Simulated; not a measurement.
**Tl2Cr: one candidate structure**

Aim: relax Tl2Cr from this start, 2H molybdenite type (P6_3/mmc, No. 194), and see where it ends.

Computed with an electronic-structure code (DFT PBE, scalar-relativistic, plane waves, PAW, unless a step's input says otherwise).

1 further run of the same task is left out (it didn't finish).

## Step 1: The starting structure

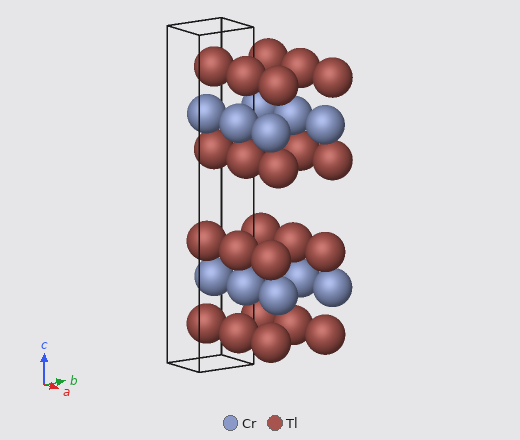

The starting structure, seen slightly off an axis (chromium light blue, thallium brown). 3×2×1 cells are drawn.

Structure file:

```
Cr Tl
1.0
     3.39084    0.00000    0.00000
    -1.69542    2.93655    0.00000
     0.00000    0.00000   13.18897
Cr Tl
2 4
Direct
  0.33333 0.66667 0.25000
  0.66667 0.33333 0.75000
  0.33333 0.66667 0.62750
  0.66667 0.33333 0.12750
  0.33333 0.66667 0.87250
  0.66667 0.33333 0.37250
```

## Step 2: Probe: one point at the start

Contents of input.yaml:

```yaml
crystal:
  lattice:
    - [3.3908381511, 0.0, 0.0]
    - [-1.6954190755, 2.9365519789, 0.0]
    - [0.0, 0.0, 13.1889699284]
  atoms:
    - { symbol: Cr, position: [0.3333333333, 0.6666666667, 0.25], spin: 3.0 }
    - { symbol: Cr, position: [0.6666666667, 0.3333333333, 0.75], spin: 3.0 }
    - { symbol: Tl, position: [0.3333333333, 0.6666666667, 0.6275] }
    - { symbol: Tl, position: [0.6666666667, 0.3333333333, 0.1275] }
    - { symbol: Tl, position: [0.3333333333, 0.6666666667, 0.8725] }
    - { symbol: Tl, position: [0.6666666667, 0.3333333333, 0.3725] }
basis:
  ecutwfc: 420
kpoints:
  mp_grid: { grid: [6, 6, 2] }
hamiltonian:
  xc: pbe
scf:
  occupations: { method: gaussian, width: 0.1 }
  lower_state_search: "off"
output:
  forces: true
  stress: true
  eigenvalues: true
  populations: true
magnetization:
  spin_polarized: true
```

Run with:

```sh
$ dft run input.yaml --threads 1 --pin off --max-ram 2560MiB --backend cpu --events-out ev --progress --plain --runs-dir out
```

Output (excerpt; [...] marks lines left out):

```text
[...]
SCF converged after 13 iterations
Magnetization: 6.1730 μB (43.0865 up, 36.9135 down)
Absolute magnetization: 6.6855 μB (∫|ρ↑−ρ↓|, with the PAW one-centre terms)
Spin contamination: 0.3632 ħ² per cell (⟨S²⟩ above its minimum at these occupations)
Per-site moments (μB) at R_I (Å): [(2.85605244065524, 1.0470445785898908), (2.8560524406552403, 1.0470445785898912), (0.009478059304797512, 1.0470445785898912), (0.009478059304797842, 1.047044578589891), (0.009478059304798675, 1.0470445785898912), (0.009478059304797235, 1.0470445785898908)]
Free energy (F): -52524.859987 eV
[...]
E sigma→0 (E₀):  -52524.848632 eV
Entropy (-TS):   -0.022710 eV (-3.785 meV/atom)
Fermi energy:    12.786840 eV
[...]
--- Forces (eV/Å), atoms counted from 1 ---
  atom   1  Cr     0.00000000    -0.00000000     0.00000000
  atom   2  Cr    -0.00000000     0.00000000     0.00000000
  atom   3  Tl     0.00000000     0.00000000    -3.81835039
  atom   4  Tl     0.00000000    -0.00000000    -3.81835039
  atom   5  Tl    -0.00000000     0.00000000     3.81835039
  atom   6  Tl    -0.00000000    -0.00000000     3.81835039
[...]
--- Stress (GPa, compression-positive) ---
       18.017445      -0.000000       0.000000
       -0.000000      18.017445       0.000000
        0.000000       0.000000      25.526925
  P = ⅓ Tr σ = 20.5206 GPa (205.206 kbar)
--- Band table (eV; the first three rows and the last of 28) ---
[...]
--- Löwdin populations: 6 sites ---
  site symbol       q [e]    m [muB]
     0     Cr     13.6754     3.2293
     1     Cr     13.6754     3.2293
     2     Tl     13.1074    -0.0725
     3     Tl     13.1074    -0.0725
     4     Tl     13.1074    -0.0725
     5     Tl     13.1074    -0.0725
  spilling = 0.002746 (of n_electrons = 80.000000)
```

Wall time 14 s (1 thread of Intel Xeon 6975P-C (Granite Rapids), shared host); peak memory 0.5 GiB.

Site by site:

```csv
atom,moment in the atom's sphere (μB),Löwdin electrons
Cr1,2.86,13.68
Cr2,2.86,13.68
Tl3,0.01,13.11
Tl4,0.01,13.11
Tl5,0.01,13.11
Tl6,0.01,13.11
```

The Löwdin counts miss 0.22 of the 80 electrons, which the atomic orbitals do not span, so they are no charges.

Read-out: pressure 20.5 GPa, largest force 3.82 eV/Å, gap on this mesh none (metal). Stress or forces are large, so a loose relaxation on a coarse mesh comes first.

## Step 3: Coarse relaxation

input.yaml: that of step 2 with these lines changed.

```diff
@@ -6,4 +6,4 @@
   atoms:
-    - { symbol: Cr, position: [0.3333333333, 0.6666666667, 0.25], spin: 3.0 }
-    - { symbol: Cr, position: [0.6666666667, 0.3333333333, 0.75], spin: 3.0 }
+    - { symbol: Cr, position: [0.3333333333, 0.6666666667, 0.25], spin: 3.14 }
+    - { symbol: Cr, position: [0.6666666667, 0.3333333333, 0.75], spin: 3.14 }
     - { symbol: Tl, position: [0.3333333333, 0.6666666667, 0.6275] }
@@ -28 +28,6 @@
   spin_polarized: true
+relax:
+  adjacent_minimum: "off"
+  f_tol: 0.04
+  max_steps: 70
+  cell: { stress_tol: 0.4 }
```

Run with:

```sh
$ dft run input.yaml --threads 1 --pin off --max-ram 2560MiB --backend cpu --events-out ev --progress --plain --runs-dir out
```

Output:

```text
Warning: RAYON_NUM_THREADS=1 ignored (pool sized by the plan → 1); use --threads N
Engine: dft, x86_64-unknown-linux-gnu
Pseudopotentials: kind: paw
Pseudopotential: Cr, paw, valence charge 14, recommended cutoff 420 eV (normal), Cr.paw
Pseudopotential: Tl, paw, valence charge 13, recommended cutoff 420 eV (normal), Tl.paw
Functional definition: PBE
  parameter kappa = 0.804
  parameter beta = 0.06672455060314922
  exchange = pbe_x(kappa = kappa, mu = beta*pi^2/3)
  correlation = pbe_c(beta = beta)
Crystal: 6 atoms, lattice volume = 131.327 Å³
Basis set: ecut = 420 eV, 2565 PW (Γ), exchange–correlation on 48×48×180 points (8 copies of the dense FFT grid, shifted against one another)
Bands: 52, of which v1, the nominal top of the filled ones, is band 40 counted from 1 (39 counted from 0)
Symmetry: 24 space group operations
Space group: P63/mmc (ITA 194), of the structure as read, at distance tolerance 5.1e-5 Å
Magnetic group: BNS 194.263 (UNI 1493), of the structure as read, at distance tolerance 5.1e-5 Å
k-points: 14 of 72
Non-local potential: Cr, projectors of the file, l = 0: 3, l = 1: 2, l = 2: 3, l = 3: 1
Non-local potential: Tl, projectors of the file, l = 0: 2, l = 1: 2, l = 2: 2, l = 3: 1
PAW form: soft (Blöchl's): semilocal exchange-correlation on the pseudo side does not see the compensation charge
PAW one-centre angular grid: Cr, 590 points (default); XC on 64 Gauss nodes
PAW one-centre angular grid: Tl, 590 points (default); XC on 64 Gauss nodes
Initial density: superposition of atomic densities (chi_scale 0.1, normalization cell)
Starting moments: Σ|m| = 6.28 μB on 2 of 6 sites
Initial wavefunctions: pseudopotential atomic-orbital guess
Functional: x = pbe(κ = 0.804, μ = 0.2195149727645171), c = pbe(β = 0.06672455060314922)
SCF iter   1: F=—  HF=-52526.078561 eV  |F-HF|=—  |Δ(HF+E_count)|=         —  Δρ=3.01e-2 (↑3.01e-2 ↓2.39e-2)  dr2=4.86e0  dr2_m=6.65e-2  M=5.435 μB ∫|m|=5.685 μB  β_m=0.30  ethr=3.10e-3  ⟨swp⟩=7.3  Hψ=5655  notcnv=0  defer=5
preconditioner: auto → Kerker (q_TF=auto, 2.512 Å⁻¹)  [metal: Δε(μ)=0.006 eV  Ē_g=11.415 eV  σ=0.100 eV  W_gap=0.03  n_scr=40 (ndim 8)  ℏωp=25.9 eV  f_vac=0.000  D(μ)=5.62/eV (n_scr^D=52)]
spin=Collinear: Kerker preconditioning applied to the charge; magnetization (m = ρ↑ − ρ↓) channel mixes plain (no charge-response kernel on spin).
SCF iter   2: F=—  HF=-52525.417992 eV  |F-HF|=—  |Δ(HF+E_count)|=   6.61e-1  Δρ=1.47e-2 (↑1.27e-2 ↓1.47e-2)  dr2=3.25e0  dr2_m=2.47e-2  M=5.705 μB ∫|m|=5.978 μB  β_m=0.30  ethr=3.10e-3  ⟨swp⟩=2.0  Hψ=2045  notcnv=0  defer=105
SCF iter   3: F=—  HF=-52525.161657 eV  |F-HF|=—  |Δ(HF+E_count)|=   2.56e-1  Δρ=1.15e-2 (↑9.11e-3 ↓1.15e-2)  dr2=1.73e0  dr2_m=1.17e-2  M=5.677 μB ∫|m|=5.986 μB  β_m=0.30  ethr=3.10e-3  ⟨swp⟩=2.0  Hψ=1535  notcnv=0  defer=105
Mixer restart at iter 3: flushing history
spin-set hold released at iteration 3 (the charge has settled, or the pull on large starting moments outlasts its swing): the magnetisation degrees of freedom join the quasi-Newton model from the next iteration; the mixer history was flushed
SCF iter   4: F=—  HF=-52525.025723 eV  |F-HF|=—  |Δ(HF+E_count)|=   1.36e-1  Δρ=9.02e-3 (↑7.13e-3 ↓9.02e-3)  dr2=1.07e0  dr2_m=1.23e-2  M=5.709 μB ∫|m|=6.051 μB  β_m=0.61  ethr=2.16e-3  ⟨swp⟩=1.0  Hψ=1349  notcnv=0  defer=107
SCF iter   5: F=—  HF=-52524.855630 eV  |F-HF|=—  |Δ(HF+E_count)|=   1.70e-1  Δρ=5.03e-3 (↑1.75e-3 ↓5.03e-3)  dr2=4.54e-2  dr2_m=7.83e-3  M=5.872 μB ∫|m|=6.328 μB  β_m=0.72  ethr=1.34e-3  ⟨swp⟩=2.6  Hψ=2448  notcnv=0  defer=107
SCF iter   6: F=—  HF=-52524.868764 eV  |F-HF|=—  |Δ(HF+E_count)|=   1.31e-2  Δρ=9.42e-3 (↑9.42e-3 ↓1.12e-3)  dr2=1.71e-1  dr2_m=2.68e-2  M=6.042 μB ∫|m|=6.509 μB  β_m=0.72  ethr=5.67e-5  ⟨swp⟩=2.1  Hψ=2879  notcnv=0  defer=105
SCF iter   7: F=—  HF=-52524.858375 eV  |F-HF|=—  |Δ(HF+E_count)|=   1.04e-2  Δρ=1.38e-3 (↑8.35e-4 ↓1.38e-3)  dr2=2.41e-3  dr2_m=1.02e-3  M=6.098 μB ∫|m|=6.599 μB  β_m=0.86  ethr=5.67e-5  ⟨swp⟩=2.0  Hψ=2570  notcnv=0  defer=105
SCF iter   8: F=—  HF=-52524.859715 eV  |F-HF|=—  |Δ(HF+E_count)|=   1.34e-3  Δρ=7.22e-4 (↑7.22e-4 ↓4.31e-4)  dr2=2.78e-4  dr2_m=3.54e-4  M=6.145 μB ∫|m|=6.651 μB  β_m=0.93  ethr=3.01e-6  ⟨swp⟩=2.1  Hψ=1846  notcnv=0  defer=105
SCF iter   9: F=—  HF=-52524.859998 eV  |F-HF|=—  |Δ(HF+E_count)|=   2.83e-4  Δρ=1.02e-4 (↑1.02e-4 ↓7.27e-5)  dr2=4.05e-5  dr2_m=1.32e-6  M=6.173 μB ∫|m|=6.683 μB  β_m=0.97  ethr=3.47e-7  ⟨swp⟩=2.0  Hψ=2487  notcnv=0  defer=105
SCF iter  10: F=—  HF=-52524.859987 eV  |F-HF|=—  |Δ(HF+E_count)|=   1.13e-5  Δρ=3.77e-5 (↑3.77e-5 ↓2.65e-5)  dr2=2.99e-6  dr2_m=6.72e-7  M=6.172 μB ∫|m|=6.682 μB  β_m=0.98  ethr=5.07e-8  ⟨swp⟩=2.0  Hψ=1651  notcnv=0  defer=105
SCF iter  11: F=—  HF=-52524.859987 eV  |F-HF|=—  |Δ(HF+E_count)|=   3.14e-7  Δρ=1.31e-5 (↑1.15e-5 ↓1.31e-5)  dr2=1.31e-6  dr2_m=5.06e-9  M=6.173 μB ∫|m|=6.683 μB  β_m=0.99  ethr=3.74e-9  ⟨swp⟩=2.4  Hψ=2415  notcnv=0  defer=105
SCF iter  12: F=—  HF=-52524.859987 eV  |F-HF|=—  |Δ(HF+E_count)|=   4.48e-8  Δρ=7.02e-6 (↑7.02e-6 ↓2.61e-6)  dr2=1.92e-7  dr2_m=1.26e-8  M=6.173 μB ∫|m|=6.683 μB  β_m=0.98  ethr=1.64e-9  ⟨swp⟩=1.5  Hψ=1423  notcnv=0  defer=105
SCF iter  13: F=-52524.859987 eV  HF=-52524.859987 eV  |F-HF|=1.24e-9  |Δ(HF+E_count)|=   9.71e-9  Δρ=1.53e-6 (↑1.53e-6 ↓1.01e-6)  dr2=8.24e-9  dr2_m=7.67e-10  M=6.173 μB ∫|m|=6.683 μB  ethr=1.25e-10  ⟨swp⟩=9.6  Hψ=5168  notcnv=0
SCF 1 converged in 13 iterations: F = -52524.859987 eV  dr2 = 8.24e-9
relax step   1: F+E_penalty+E_count = -52524.85998718 eV  Δ(F+E_penalty+E_count) = +0.000e0 eV  max|allowed force component| = 3.818e0 eV/Å  Δτ_max = 0.0000 Å  P = +20.521 GPa  Ω = 131.327 Å³  (13 SCF iters, dr2 threshold 1.00e-7 eV, accepted)
[... 19 lines left out ...]
relax step   2: F+E_penalty+E_count = -52527.72816752 eV  Δ(F+E_penalty+E_count) = -2.868e0 eV  max|allowed force component| = 1.658e0 eV/Å  Δτ_max = 0.1947 Å  P = +6.187 GPa  Ω = 142.264 Å³  energy of the carried Pulay correction = -4.736e-3 eV  (11 SCF iters, dr2 threshold 6.00e-7 eV, accepted)
[... 18 lines left out ...]
relax step   3: F+E_penalty+E_count = -52528.53501963 eV  Δ(F+E_penalty+E_count) = -8.069e-1 eV  max|allowed force component| = 4.185e-1 eV/Å  Δτ_max = 0.1944 Å  P = +3.880 GPa  Ω = 139.422 Å³  energy of the carried Pulay correction = -3.542e-3 eV  (10 SCF iters, dr2 threshold 6.00e-7 eV, accepted)
[... 14 lines left out ...]
relax step   4: F+E_penalty+E_count = -52528.69938109 eV  Δ(F+E_penalty+E_count) = -1.644e-1 eV  max|allowed force component| = 4.541e-3 eV/Å  Δτ_max = 0.0467 Å  P = -0.930 GPa  Ω = 152.416 Å³  energy of the carried Pulay correction = -8.807e-3 eV  (8 SCF iters, dr2 threshold 6.00e-7 eV, accepted)
[... 13 lines left out ...]
relax step   5: F+E_penalty+E_count = -52528.71681512 eV  Δ(F+E_penalty+E_count) = -1.743e-2 eV  max|allowed force component| = 1.507e-2 eV/Å  Δτ_max = 0.0007 Å  P = -0.005 GPa  Ω = 148.673 Å³  energy of the carried Pulay correction = -7.340e-3 eV  (7 SCF iters, dr2 threshold 6.00e-7 eV, accepted)
[... 12 lines left out ...]
relax step   6: F+E_penalty+E_count = -52528.72621204 eV  Δ(F+E_penalty+E_count) = -9.397e-3 eV  max|allowed force component| = 1.541e-2 eV/Å  Δτ_max = 0.0000 Å  P = +0.067 GPa  Ω = 148.673 Å³  stress off target by 1.36e-1 GPa  SCF on the basis re-selected at this cell (its energy is not comparable with the rows above)  (6 SCF iters)
basis re-selected at this cell: Δ(F+E_penalty+E_count) = -9.397e-3 eV, ΔP = +0.072 GPa vs the last step (what re-selecting the basis moved, of the pressure what is left beyond the Pulay correction that the steps carried, after the strain that the cell walked since its last selection, with what the two solves' SCF thresholds leave and, on support functions, any second-order correction that the steps lacked; it is no measure of the basis error at this ecutwfc). The dense FFT grid was sized anew with the basis: this SCF ran on 24×24×96 points, the steps before it on 24×24×90, so part of this shift can come from that change (see relax.cell in the input reference). This SCF's stress stands 1.36e-1 GPa from its target on what of the cell is left free (relax.cell.stress_tol is 4.00e-1 GPa) and its largest allowed force component is 1.54e-2 eV/Å (relax.f_tol is 4.00e-2 eV/Å): within both
SCF converged after 6 iterations
Magnetization: 8.2922 μB (44.1461 up, 35.8539 down)
Absolute magnetization: 8.8614 μB (∫|ρ↑−ρ↓|, with the PAW one-centre terms)
Spin contamination: 0.4030 ħ² per cell (⟨S²⟩ above its minimum at these occupations)
Per-site moments (μB) at R_I (Å): [(3.881638747393633, 1.2345324707343328), (3.8816387473936307, 1.234532470734333), (-0.006751219254410161, 1.2345324707343337), (-0.006751219254410557, 1.2345324707343328), (-0.006751219254411024, 1.234532470734333), (-0.006751219254411914, 1.2345324707343328)]
Free energy (F): -52528.726212 eV
Harris-Foulkes:  -52528.726212 eV  (|F-HF|=7.28e-11)
Internal energy: -52528.712505 eV  (E = F + TS)
E sigma→0 (E₀):  -52528.719358 eV
Entropy (-TS):   -0.013707 eV (-2.285 meV/atom)
Fermi energy:    11.056565 eV
--- Per-component energies (eV) ---
  E_band       = -444.347084
  E_kinetic    = 2020.787704
  E_local      = -7056.707362  (includes V_loc(G=0)·N_el)
  E_nonlocal   = 1441.283118
  E_hartree    = 2830.871678
  E_xc         = -1195.406843
  E_vxc        = -916.246463  (∫ρ·V_xc dr)
  E_paw        = -43063.564803  (= ΣΔE_a)
  E_vpaw       = -1595.206502  (= ΣTr[D̂ρ^β])
  E_aug_tail   = 0.000897  (compensation charges beyond the density's cutoff)
  E_ewald      = -7505.976895
  E_smearing   = -0.013707  (= −TS)
  E_closure    = 0.000000  (closes the sum)
  Σ components = -52528.726212   (vs F -52528.726212, Δ=0.00e0)
--- Forces (eV/Å), atoms counted from 1 ---
  atom   1  Cr    -0.00000000    -0.00000000     0.00000000
  atom   2  Cr     0.00000000     0.00000000     0.00000000
  atom   3  Tl     0.00000000     0.00000000    -0.01541359
  atom   4  Tl    -0.00000000    -0.00000000    -0.01541359
  atom   5  Tl     0.00000000     0.00000000     0.01541359
  atom   6  Tl    -0.00000000    -0.00000000     0.01541359
  max |Σ_I F_I| component: 2.78e-17 eV/Å
--- Stress (GPa, compression-positive) ---
        0.032156      -0.000000      -0.000000
       -0.000000       0.032156       0.000000
       -0.000000       0.000000       0.135642
  P = ⅓ Tr σ = 0.0667 GPa (0.667 kbar)
--- Band table (eV; the first three rows and the last of 28) ---
  k-point 0 ↑: bands = ["-61.6238", "-61.6238", "-33.0503", "-33.0503", "-32.9926", "-32.9926", "-32.9926", "-32.9926", "-0.8208", "-0.7921", "-0.6846", "-0.6521", "-0.6521", "-0.6446", "-0.6446", "-0.6434", "-0.6203", "-0.6203", "-0.6186", "-0.6186", "-0.4382", "-0.4382", "-0.4375", "-0.4375", "-0.2540", "-0.2540", "-0.2442", "-0.2442", "1.1272", "1.5448", "2.5591", "3.7521", "6.2945", "8.4494", "9.3620", "9.3852", "9.6362", "9.6362", "9.6428", "9.6428", "10.0117", "10.0117", "10.0122", "10.0122", "11.1861", "14.7908", "16.9035", "19.1156", "19.1156", "19.4497", "19.4497", "20.0646"]
[... 3 lines left out ...]
--- Relaxed structure (5 steps of the walk, 5 accepted, 1 SCFs on fresh bases) ---
  F+E_penalty+E_count = -52528.72621204 eV   max|allowed force component| = 1.541e-2 eV/Å   (the final SCF, on the basis selected at the relaxed cell)
  cell:  # Å, volume = 148.6730 Å³
    - [3.4616284863109756, -2.947014332369473e-11, 0.0]
    - [-1.730814243129966, 2.997858207623913, 0.0]
    - [0.0, 0.0, 14.326516239741705]
  atoms:
    - { symbol: Cr, position: [0.3333333333333333, 0.6666666666666665, 0.24999999999999994] }
    - { symbol: Cr, position: [0.6666666666666665, 0.33333333333333326, 0.75] }
    - { symbol: Tl, position: [0.3333333333333333, 0.6666666666666665, 0.5945059009769093] }
    - { symbol: Tl, position: [0.6666666666666665, 0.33333333333333326, 0.09450590097690945] }
    - { symbol: Tl, position: [0.3333333333333333, 0.6666666666666665, 0.9054940990230905] }
    - { symbol: Tl, position: [0.6666666666666665, 0.33333333333333326, 0.40549409902309047] }
--- Löwdin populations: 6 sites ---
  site symbol       q [e]    m [muB]
     0     Cr     13.4297     4.2495
     1     Cr     13.4297     4.2495
     2     Tl     13.2334    -0.0607
     3     Tl     13.2334    -0.0607
     4     Tl     13.2334    -0.0607
     5     Tl     13.2334    -0.0607
  spilling = 0.002589 (of n_electrons = 80.000000)
```

Run time: 71 s. Hardware: 1 thread of Intel Xeon 6975P-C (Granite Rapids), shared host; peak memory 0.55 GiB.

The steps of the relaxation:

```csv
step,E - E(step 1) (eV/cell),largest force component (eV/Å),pressure (GPa),volume (Å³)
1,0.0000,3.8184,20.52,131.33
2,-2.8682,1.6577,6.19,142.26
3,-3.6750,0.4185,3.88,139.42
4,-3.8394,0.0045,-0.93,152.42
5,-3.8568,0.0151,-0.01,148.67
6,-3.8662,0.0154,0.07,148.67
```

Step 1 is the start. Step 6 repeats the geometry before it on a plane-wave basis chosen anew for that cell, so its energy need not be comparable with the rows above.

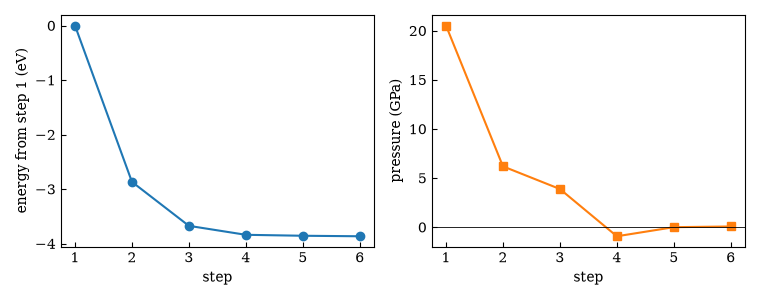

Energy and pressure along the relaxation.

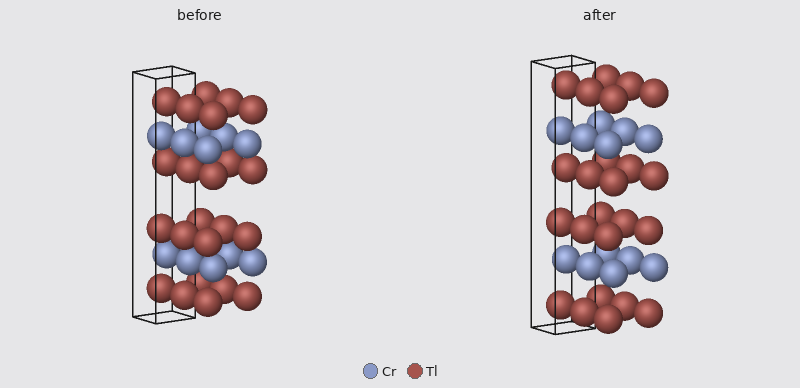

Before and after, at one scale.

|  | before | after | change |
| --- | --- | --- | --- |
| a (Å) | 3.391 | 3.462 | +2.1 % |
| b (Å) | 3.391 | 3.462 | +2.1 % |
| c (Å) | 13.189 | 14.327 | +8.6 % |
| volume (Å³/atom) | 21.89 | 24.78 | +13.2 % |
| shortest distance (Å) | 2.538 | 2.993 | +17.9 % |
| space group (0.01 Å) | P6_3/mmc | P6_3/mmc | same |

Forces and stress were held to the start's 24 operations: a distortion of lower symmetry was not tested.

By site:

```csv
atom,moment in the atom's sphere (μB),Löwdin electrons
Cr1,3.88,13.43
Cr2,3.88,13.43
Tl3,-0.01,13.23
Tl4,-0.01,13.23
Tl5,-0.01,13.23
Tl6,-0.01,13.23
```

The Löwdin counts miss 0.21 of the 80 electrons, which the atomic orbitals do not span, so they are no charges.

[end of part 1 of 2]
